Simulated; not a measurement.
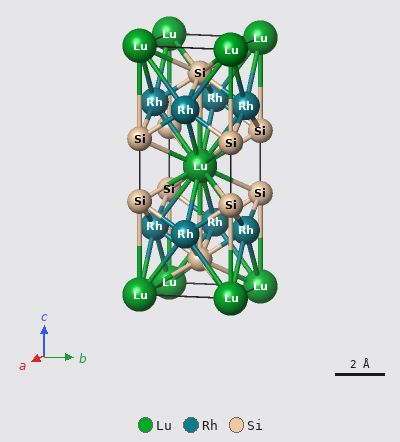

Fig. 1: The structure as given in the input (ball-and-stick view of the cell 2 times as large as that of the calculation, set on its symmetry axes, seen slightly off an axis). An atom can appear more than once, as a periodic image.

Single-point calculation of LuRh2Si2

System: LuRh2Si2 (I4/mmm, 5 atoms in the cell).
Method: DFT PBE, scalar-relativistic, plane waves, PAW, no spin polarisation.

The structure was built on a prototype by a generator; it need not be a known phase. Figures and captions count atoms from 1; the log counts them from 0 in places.

Input:
```yaml
crystal:
  lattice:
    - [-1.96722819, 1.96722819, 5.15180057]
    - [1.96722819, -1.96722819, 5.15180057]
    - [1.96722819, 1.96722819, -5.15180057]
  atoms:
    - { symbol: Lu, position: [0.0, 0.0, 0.0] }
    - { symbol: Rh, position: [0.75, 0.25, 0.5] }
    - { symbol: Rh, position: [0.25, 0.75, 0.5] }
    - { symbol: Si, position: [0.374, 0.374, 0.0] }
    - { symbol: Si, position: [0.626, 0.626, 0.0] }
basis:
  ecutwfc: 420
kpoints:
  mp_grid: { grid: [6, 6, 6] }
hamiltonian:
  xc: pbe
scf:
  occupations: { method: gaussian, width: 0.1 }
output:
  forces: true
  stress: true
  eigenvalues: true
```

Run as:
```bash
dft run input.yaml --threads 8 --pin off --max-ram 14336MiB --backend cpu --events-out ev --progress --plain --runs-dir out
```

Log:
```
basis.fft_grid_basis auto: the FFT boxes are laid along the combinations [[1, 0, 1], [0, 1, 1], [0, 0, 1]] of the cell's own vectors, 3.934, 3.934 and 5.855 Å long. The dense box has 27×27×40 points. Along the cell's own vectors, as sized, it would have 40×40×40, 2.19 times as many. Of the 16 symmetry operations that the crystal satisfies within crystal.symmetry.tolerance (time reversal apart; of a slab, those that keep its plane) the dense box along the cell's own vectors carries 16, and the one as laid loses 12 of those. basis.fft_grid_basis: typed keeps the cell's own vectors: state it where this run's energies or levels are differenced outside the engine with another run's, or held beside a run that keeps those vectors.
Engine: dft, x86_64-unknown-linux-gnu
Pseudopotentials: kind: paw
Pseudopotential: Lu, paw, valence charge 25, recommended cutoff 420 eV (normal), Lu.paw
Pseudopotential: Rh, paw, valence charge 17, recommended cutoff 420 eV (normal), Rh.paw
Pseudopotential: Si, paw, valence charge 4, recommended cutoff 420 eV (normal), Si.paw
Functional definition: PBE
  parameter kappa = 0.804
  parameter beta = 0.06672455060314922
  exchange = pbe_x(kappa = kappa, mu = beta*pi^2/3)
  correlation = pbe_c(beta = beta)
Crystal: 5 atoms, lattice volume = 79.750 Å³
Basis set: ecut = 420 eV, 1581 PW (Γ), FFT grids on a1+a3, a2+a3, a3, exchange–correlation on 54×54×80 points (8 copies of the dense FFT grid, shifted against one another)
Bands: 41, of which v1, the nominal top of the filled ones, is band 34 counted from 1 (33 counted from 0)
Symmetry: 16 space group operations
Space group: I4/mmm (ITA 139), of the structure as read, at distance tolerance 4.3e-5 Å
k-points: 30 of 216
Non-local potential: Lu, projectors of the file, l = 0: 3, l = 1: 2, l = 2: 2, l = 3: 3
Non-local potential: Rh, projectors of the file, l = 0: 3, l = 1: 2, l = 2: 2, l = 3: 1
Non-local potential: Si, projectors of the file, l = 0: 2, l = 1: 2, l = 2: 2
PAW form: soft (Blöchl's): semilocal exchange-correlation on the pseudo side does not see the compensation charge
PAW one-centre angular grid: Lu, 590 points (default); XC on 64 Gauss nodes
PAW one-centre angular grid: Rh, 590 points (default); XC on 64 Gauss nodes
PAW one-centre angular grid: Si, 110 points (default); XC on 64 Gauss nodes
Initial density: superposition of atomic densities (neutral atoms: chi_scale 0, normalization atom), corrected by the library's trained network
Initial wavefunctions: pseudopotential atomic-orbital guess
Functional: x = pbe(κ = 0.804, μ = 0.2195149727645171), c = pbe(β = 0.06672455060314922)
SCF iter   1: F=—  HF=-28815.005212 eV  |F-HF|=—  |Δ(HF+E_count)|=         —  Δρ=2.59e-3  dr2=3.97e-3  ethr=1.77e-3  ⟨swp⟩=7.2  Hψ=5758  notcnv=0
preconditioner: auto → Kerker (q_TF=auto, 2.650 Å⁻¹)  [metal: Δε(μ)=0.099 eV  Ē_g=10.352 eV  σ=0.100 eV  W_gap=0.46  n_scr=32 (ndim 8)  ℏωp=29.1 eV  f_vac=0.000  D(μ)=0.93/eV (n_scr^D=2)]
SCF iter   2: F=—  HF=-28815.000987 eV  |F-HF|=—  |Δ(HF+E_count)|=   4.22e-3  Δρ=1.33e-3  dr2=1.31e-3  ethr=5.92e-6  ⟨swp⟩=3.1  Hψ=3221  notcnv=0  defer=2
SCF iter   3: F=—  HF=-28815.000909 eV  |F-HF|=—  |Δ(HF+E_count)|=   7.89e-5  Δρ=4.77e-4  dr2=2.93e-4  ethr=1.95e-6  ⟨swp⟩=2.1  Hψ=1967  notcnv=0  defer=2
SCF iter   4: F=—  HF=-28815.000826 eV  |F-HF|=—  |Δ(HF+E_count)|=   8.28e-5  Δρ=3.21e-4  dr2=9.52e-5  ethr=4.37e-7  ⟨swp⟩=3.0  Hψ=2333  notcnv=0  defer=2
SCF iter   5: F=—  HF=-28815.000766 eV  |F-HF|=—  |Δ(HF+E_count)|=   5.99e-5  Δρ=1.44e-4  dr2=2.39e-5  ethr=1.42e-7  ⟨swp⟩=2.5  Hψ=2295  notcnv=0  defer=2
SCF iter   6: F=—  HF=-28815.000737 eV  |F-HF|=—  |Δ(HF+E_count)|=   2.85e-5  Δρ=3.71e-5  dr2=2.19e-6  ethr=3.56e-8  ⟨swp⟩=2.0  Hψ=1834  notcnv=0  defer=2
SCF iter   7: F=—  HF=-28815.000737 eV  |F-HF|=—  |Δ(HF+E_count)|=   3.75e-7  Δρ=1.33e-5  dr2=1.48e-7  ethr=3.27e-9  ⟨swp⟩=2.1  Hψ=2079  notcnv=0  defer=2
SCF iter   8: F=-28815.000737 eV  HF=-28815.000737 eV  |F-HF|=2.77e-8  |Δ(HF+E_count)|=   3.88e-8  Δρ=4.41e-6  dr2=2.09e-8  ethr=1.49e-10  ⟨swp⟩=11.6  Hψ=7764  notcnv=0
SCF 1 converged in 8 iterations: F = -28815.000737 eV  dr2 = 2.09e-8
  greatest PAW one-centre occupation: 1.000 electrons in one spin orbital (limit 2), on the Rh atom at site 2 (counted from 0), in its partial waves of l = 0
SCF converged after 8 iterations
Free energy (F): -28815.000737 eV
Harris-Foulkes:  -28815.000737 eV  (|F-HF|=2.77e-8)
Internal energy: -28814.996053 eV  (E = F + TS)
E sigma→0 (E₀):  -28814.998395 eV
Entropy (-TS):   -0.004684 eV (-0.937 meV/atom)
Fermi energy:    16.683930 eV
--- Per-component energies (eV) ---
  E_band       = -224.619178
  E_kinetic    = 1659.378656
  E_local      = -11074.405243  (includes V_loc(G=0)·N_el)
  E_nonlocal   = 1333.300527
  E_hartree    = 4484.319001
  E_xc         = -779.056903
  E_vxc        = -917.948549  (∫ρ·V_xc dr)
  E_paw        = -15573.060604  (= ΣΔE_a)
  E_vpaw       = -193.589134  (= ΣTr[D̂ρ^β])
  E_aug_tail   = 0.001857  (compensation charges beyond the density's cutoff)
  E_ewald      = -8865.473343
  E_smearing   = -0.004684  (= −TS)
  E_closure    = -0.000000  (closes the sum)
  Σ components = -28815.000737   (vs F -28815.000737, Δ=0.00e0)
--- Forces (eV/Å), atoms counted from 1 ---
  atom   1  Lu    -0.00000000     0.00000000     0.00000000
  atom   2  Rh     0.00000000     0.00000000     0.00000000
  atom   3  Rh     0.00000000     0.00000000     0.00000000
  atom   4  Si     0.00000000    -0.00000000     1.18688456
  atom   5  Si     0.00000000    -0.00000000    -1.18688456
  max |Σ_I F_I| component: 2.22e-16 eV/Å
--- Stress (GPa, compression-positive) ---
        8.638913      -0.000000       0.000000
       -0.000000       8.638913       0.000000
        0.000000       0.000000      -3.464269
  P = ⅓ Tr σ = 4.6045 GPa (46.045 kbar)
--- Band table (eV; the first three rows and the last of 30) ---
  k-point 0: bands = ["-62.1878", "-62.1370", "-39.6302", "-30.2637", "-30.2637", "-30.0696", "-30.0072", "-30.0031", "-30.0031", "-10.2961", "-10.2961", "-10.2960", "5.5805", "8.4569", "10.0878", "11.4001", "11.4001", "11.5773", "11.5906", "11.5906", "11.5991", "11.6068", "11.6137", "11.8706", "11.8706", "12.7773", "14.0798", "14.0798", "14.5093", "14.7113", "15.5110", "16.0268", "16.0268", "16.2974", "16.9370", "19.2364", "19.2364", "19.8273", "19.8472", "21.2199", "22.5999"]
  k-point 1: bands = ["-62.1814", "-62.1433", "-39.6295", "-30.2729", "-30.1929", "-30.0783", "-30.0615", "-30.0148", "-29.9965", "-10.3156", "-10.3128", "-10.2924", "6.0974", "8.6418", "10.5905", "11.0364", "11.5359", "11.5791", "11.5893", "11.5928", "11.5953", "11.6209", "11.6460", "12.0721", "12.0853", "12.4835", "13.3108", "14.2984", "14.4767", "14.6469", "14.9218", "15.0100", "15.8220", "16.0054", "17.1939", "17.4821", "20.1871", "20.2415", "20.8921", "21.2876", "22.3402"]
  k-point 2: bands = ["-62.1686", "-62.1559", "-39.6280", "-30.2910", "-30.2267", "-30.0495", "-30.0452", "-30.0297", "-29.9834", "-10.3501", "-10.3460", "-10.2856", "7.1097", "8.9408", "10.4307", "11.4894", "11.5353", "11.5847", "11.5990", "11.6006", "11.6035", "11.6274", "11.6813", "11.8714", "12.6016", "12.7495", "12.9763", "13.5013", "13.7451", "14.3767", "14.8010", "14.8053", "14.9357", "15.5451", "17.2105", "17.7072", "20.2178", "20.6486", "21.2087", "21.4378", "21.4947"]
  k-point 29: bands = ["-62.1878", "-62.1370", "-39.6303", "-30.2637", "-30.2637", "-30.0693", "-30.0071", "-30.0031", "-30.0031", "-10.3025", "-10.2954", "-10.2954", "6.7341", "6.9343", "10.0777", "11.4814", "11.5170", "11.5748", "11.5748", "11.6005", "11.6012", "11.6012", "11.6127", "11.6127", "11.7532", "12.3778", "13.6076", "13.8671", "13.8671", "15.5434", "16.3297", "16.3955", "16.3955", "16.9369", "18.0780", "19.5350", "20.1706", "20.1706", "20.4662", "20.6937", "22.4078"]
```

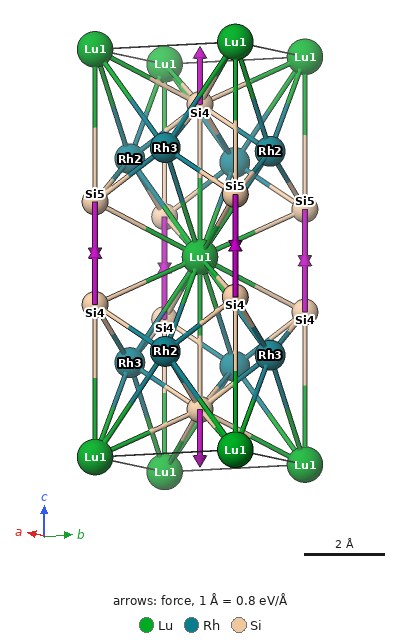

Fig. 2: Forces on the atoms as pink arrows (ball-and-stick view of the cell 2 times as large as that of the calculation, set on its symmetry axes, seen at an oblique angle; atoms are numbered from 1 in the order of the input). The largest act on Si4, Si5 (1.19 eV/Å). The geometry is not a stationary point of this energy.

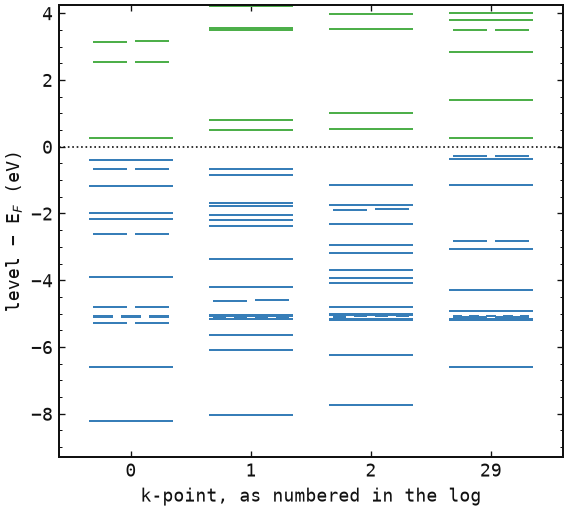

Fig. 3: Kohn–Sham levels near the Fermi level (dotted) at the few k-points that the log prints; levels within 0.02 eV of each other stand side by side. The system is metallic on the full mesh.

Results in brief:

```json
{"quantity": "outcome", "value": "converged"}
{"quantity": "space group (tolerance 0.01 Å)", "value": "I4/mmm (139)"}
{"quantity": "electrons treated", "value": "67"}
{"quantity": "free energy", "value": "−28815.0007 eV"}
{"quantity": "Fermi energy", "value": "16.684 eV"}
{"quantity": "gap on the k-point mesh", "value": "none (metallic)"}
{"quantity": "pressure", "value": "4.60 GPa"}
{"quantity": "largest force (length of the vector)", "value": "1.187 eV/Å"}
{"quantity": "hardware", "value": "8 threads of Intel Xeon (Granite Rapids), 32 GiB of memory available, shared host"}
{"quantity": "wall time", "value": "0.74 s (CPU time 3.9 s)"}
{"quantity": "peak memory", "value": "0.58 GiB"}
```
